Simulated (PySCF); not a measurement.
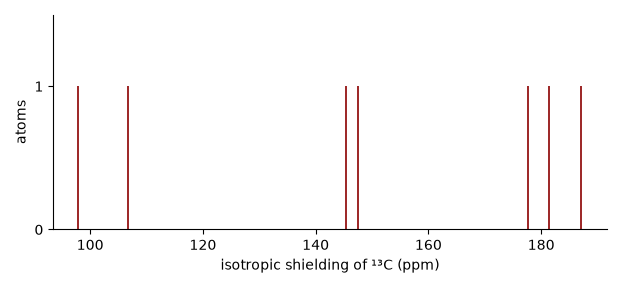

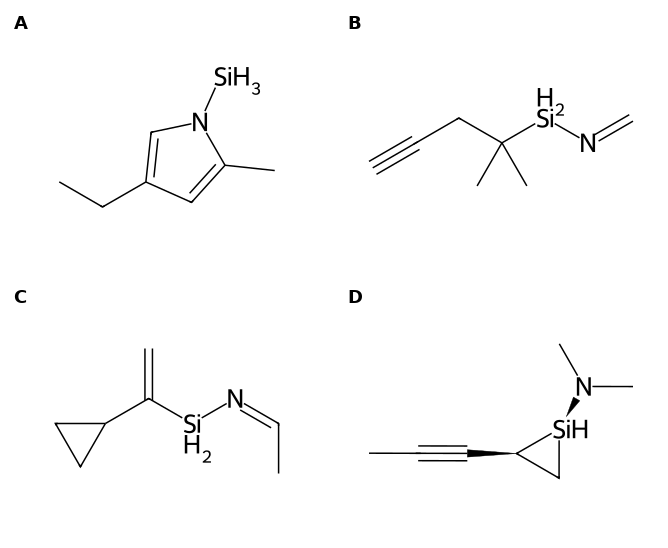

The sticks are computed shieldings of one of the molecules, for one fixed geometry (GFN2-xTB) with near-equal lines merged to their mean. Low shielding means a high chemical shift. Method: GIAO PBE0/pcSseg-1 NMR shielding, non-relativistic, gas phase (PySCF 2.14.0).

Question: Which molecule gives this pattern?

Answer: D, `CC#C[C@@H]1C[Si@@H]1N(C)C`. Its 7 C atoms give lines at 97.9, 106.7, 145.4, 147.5, 177.7, 181.4, 187.1 ppm.

The geometry is semi-empirical. Around Si such bond lengths and angles can be off by a tenth of an ångström or more and by several degrees, and values that hang on the shape move with them.

Timing: 4 timed runs behind this (PBE0/pcSseg-1 NMR shielding; inputs of 22 atoms) took 1.9 to 2.5 min of wall time each, on one thread of Intel Xeon at 2.5 GHz. The hosts were shared with other jobs, which can slow a run.
